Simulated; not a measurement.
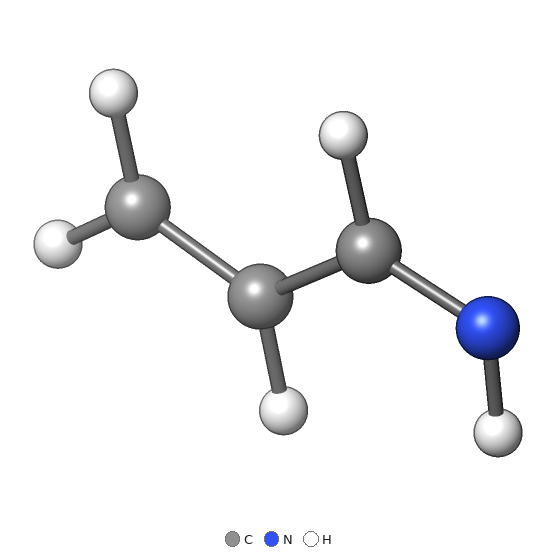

Simulated data, not a measurement (program: the program).

A ball-and-stick model of a molecule. Every bond is drawn as one stick, whatever its order.

Description:

Formula C₃H₅N. The point group is Cs. All atoms lie on one plane. Coordination: 3 C trigonal planar; 1 N bent.

Timing: a run of the calculation behind this (9 atoms in its input) took 14 s (wall time) on 2 threads of Intel Xeon Platinum 8259CL. The host was shared with other jobs. The program was a development build.
